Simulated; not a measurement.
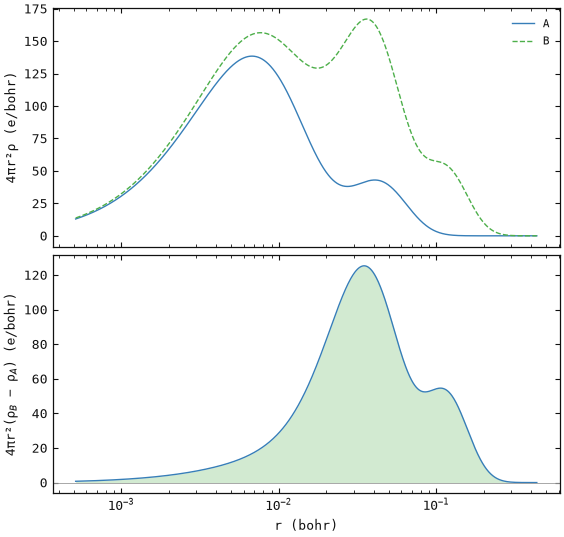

Two charge states of californium were computed: Cf⁸³⁺ in [Ne] 3s2 3p3 (3p1/2: 2, 3p3/2: 1); Cf⁹⁴⁺ in [He] 2s2. Level of theory: Dirac Kohn-Sham, BLYP, spin-unpolarised, spherical densities, finite nucleus. Computed with the in-house radial solver.

The plot shows both radial densities and the radial density of run B less that of run A; on the logarithmic r axis, areas aren't charges.

**Assign A and B and describe the change of the density.**

A is Cf⁹⁴⁺ in [He] 2s2; B is Cf⁸³⁺ in [Ne] 3s2 3p3 (3p1/2: 2, 3p3/2: 1). B holds 11 electrons more than A where the difference is positive (most at r = 0.035 bohr) and hardly less anywhere, a net change of +11. The energy of B less that of A is −260.6 keV.

Run times: of two timed runs behind this, the shorter took 0.03 s of wall time and the longer 0.05 s, on one thread (processor not recorded).
